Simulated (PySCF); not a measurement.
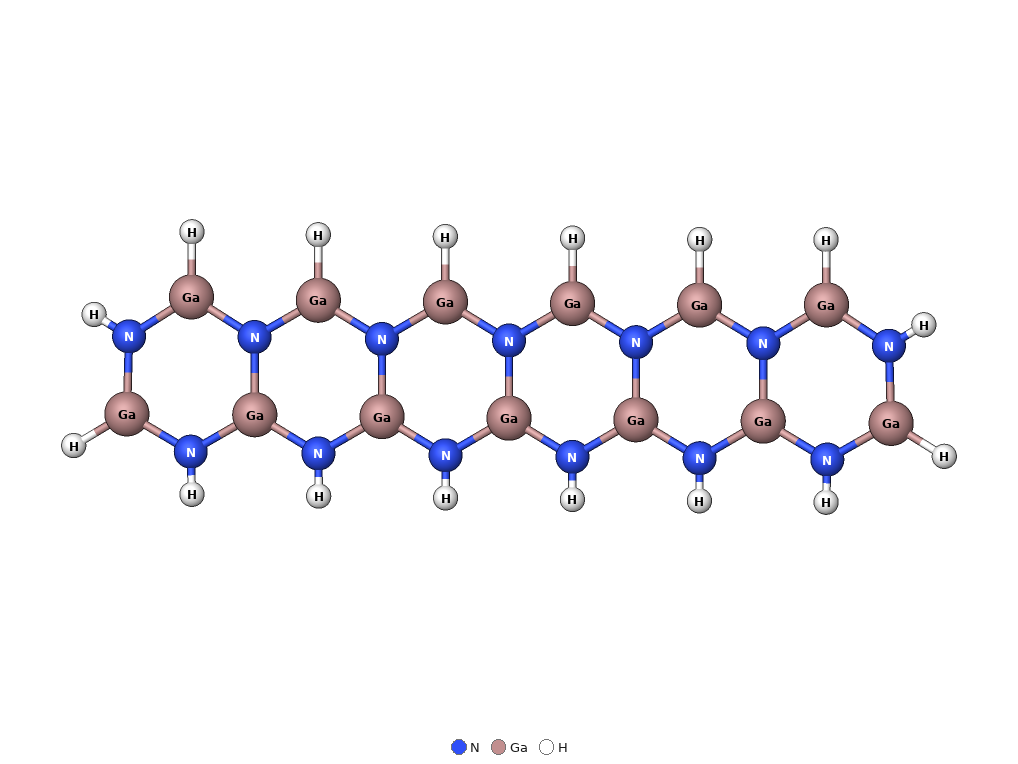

The computed structure is the end point of a GFN2-xTB optimisation. No frequency run is at hand to confirm it as a minimum. Method: PBE/def2-SVP, gas phase (PySCF 2.14.0). Excitations: vertical, linear response.

Q: Give the LUMO energy (Kohn–Sham orbital) at this level.

A: −1.66 eV.

Q: Give the mean static polarisability at this level.

A: 470.4 bohr³.

Q: Estimate the dipole moment.

A: 4.82 D.

Q: What is the HOMO energy (Kohn–Sham orbital)?

A: −5.31 eV.

The geometry is semi-empirical. Around Ga such bond lengths and angles can be off by a tenth of an ångström or more and by several degrees, and values that hang on the shape move with them.

Timing: the TDDFT PBE/def2-SVP run behind this (42 atoms in its input) took 75 s of wall time on 2 threads of Intel Xeon Platinum 8488C, with a peak memory of 1.5 GiB. The host was shared with other jobs, which can slow a run.
